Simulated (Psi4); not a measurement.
A ladder of methods for C2H5BO2 (SMILES BOC(C)=O)

The species is C2H5BO2 (10 atoms), meant as a singlet with charge 0. SMILES: `BOC(C)=O`. Geometry: optimised at PBE0/def2-TZVP. This is one conformer, not always the lowest.

Each level gives the HOMO–LUMO gap (eV). The values are calculated.

```json
{"level": "PBE-D4/def2-TZVPP (density fitting)", "kind": "GGA", "program": "Psi4", "value (eV)": "4.45", "CPU time": "1.7 min"}
{"level": "r2SCAN-D4/def2-TZVPP (density fitting)", "kind": "meta-GGA", "program": "Psi4", "value (eV)": "5.13", "CPU time": "5.4 min"}
{"level": "B3LYP-D4/def2-TZVPP (density fitting)", "kind": "global hybrid", "program": "Psi4", "value (eV)": "6.66", "CPU time": "1.8 min"}
{"level": "PBE0-D4/def2-TZVPP (density fitting)", "kind": "global hybrid", "program": "Psi4", "value (eV)": "7.17", "CPU time": "88 s"}
{"level": "wB97M-V/def2-TZVPP (density fitting)", "kind": "range-separated hybrid", "program": "Psi4", "value (eV)": "11.63", "CPU time": "4.3 min"}
```

The values span 4.45 to 11.63 eV. Orbital gaps aren't excitation energies; they tend to grow with the share of exact exchange. CPU times are rough (shared hosts).

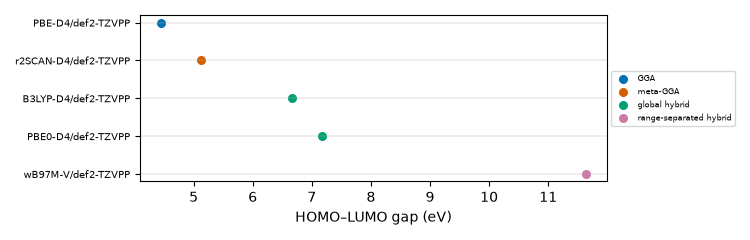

The values of the table, level by level.
